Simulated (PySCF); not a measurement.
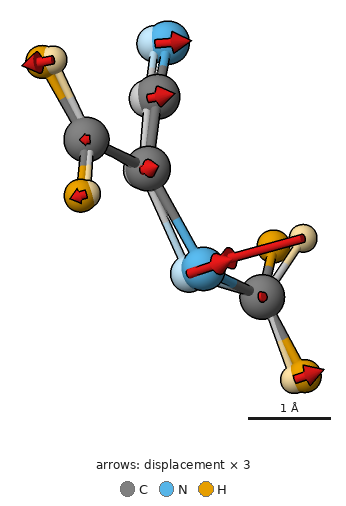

This is a relaxation of C4H4N2. The starting structure is drawn faded, the final one solid; red arrows show the displacements, magnified 3 times. The two geometries are superimposed by the best rigid fit.

The picture is a ball-and-stick view, seen from a free direction.

The start comes from GFN2-xTB.

Level of theory: PBE0-D3(BJ)/def2-SVP geometry optimisation, gas phase in PySCF. 

Q: Describe the change and its energy.

A: The atom that moves furthest after the best rigid fit is an H atom (0.45 Å). By element the largest moves are H 0.45 Å, N 0.24 Å, C 0.12 Å. Some distances before and after: C–C 1.426 → 1.446 Å, C–H 1.080 → 1.098 Å, C–H 1.093 → 1.106 Å, C–N 1.146 → 1.159 Å. Bond angles that change, for instance: C–N–C 122.5° → 120.5°. Among other motions, groups turn about C–N by about 20°. Over 5 geometry steps the energy falls by 2.20 kcal/mol. The largest force component goes from 1.7 to 0.021 eV/Å.

Run time: the PBE0-D3(BJ)/def2-SVP geometry optimisation behind this (10 atoms in its input) took 28 s on one thread (processor not recorded).
